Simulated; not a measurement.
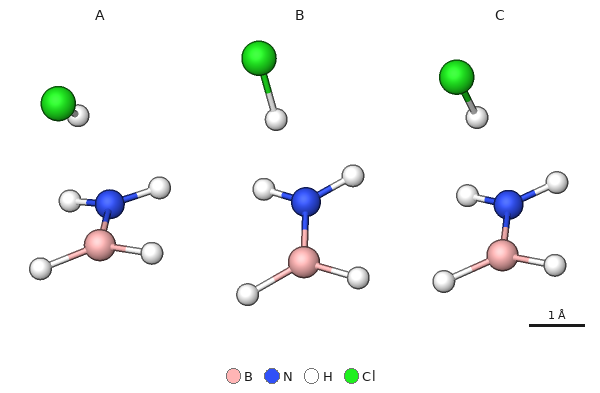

3 geometries from one relaxation of BNH₅Cl, in shuffled order. A ball-and-stick model, seen from a free direction.

The run was meant to prepare an end point of a later path (reaction) calculation, from a guessed geometry; whether the relaxed structure still is that end point isn't judged here.

These are results of an electronic-structure code, RKS PBE0/def2-mTZVP, not measurements. Settings: no spin polarisation; force threshold 0.03 eV/Å; at most 50 steps.

Put them in the order of the run, from the start to the converged end.

Answer. A, C, B. They are steps 0, 3, 9, at +5.57 kcal/mol, +1.18 kcal/mol relative to the last. The Cl atom moves most after the best rigid fit: 0.98 Å. By element the largest moves are Cl 0.98 Å, H 0.54 Å, B 0.34 Å, N 0.28 Å. Among the contacts that change: B–N 1.471 → 1.397 Å, Cl–H 1.338 → 1.310 Å. After 9 geometry steps the energy has fallen by 5.57 kcal/mol. Largest force component: 2.4 eV/Å at the start, 0.025 eV/Å at the end. Cost: 28 s on 1 thread of Arm Neoverse V1, on a shared host, peak memory 0.14 GiB.

Limits of the set-up: the start holds two separate molecules, 2.3 Å apart at their closest, whose relative position is a soft coordinate and is computed without a dispersion correction.
